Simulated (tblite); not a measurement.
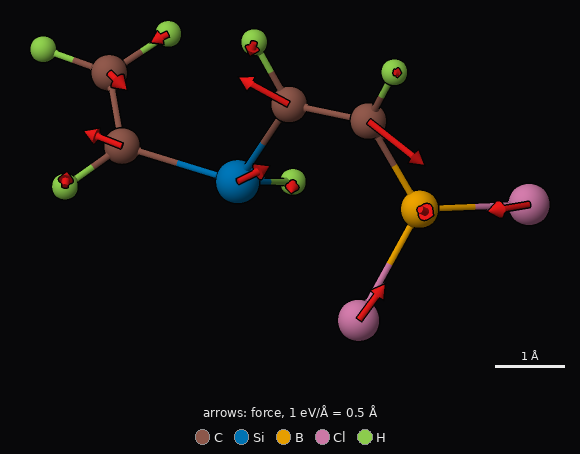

Starting geometry of C4H6BCl2Si (multiplicity 2) with the computed forces as red arrows. Style: ball-and-stick. Shown at a tilt.

Level of theory: tblite, GFN2-xTB geometry optimisation, gas phase. 

**What follows when this structure is relaxed?**

It isn't relaxed: the largest force vector, on a C atom, is 2.18 eV/Å. The final displacements have little in common with the starting forces (cosine between the two patterns 0.25). After 133 geometry steps the energy has fallen by 25.8 kcal/mol. The atom that moves furthest after the best rigid fit is an H atom (1.94 Å). Largest moves by element: H 1.94 Å, Cl 1.76 Å, C 0.55 Å, B 0.28 Å, Si 0.22 Å. Some distances before and after: Cl–Si 3.026 → 3.182 Å, B–Cl 1.864 → 1.749 Å, B–Cl 1.830 → 1.743 Å, B–C 1.557 → 1.504 Å. Bond angles that change, for instance: C–Si–H 109.9° → 135.4°, C–C–B 117.0° → 127.6°, Si–C–H 121.6° → 113.7°. Among other motions, groups turn about B–C by about 55°. Cost: 1.1 s on 1 thread of Arm Neoverse V2, with other jobs on the host.
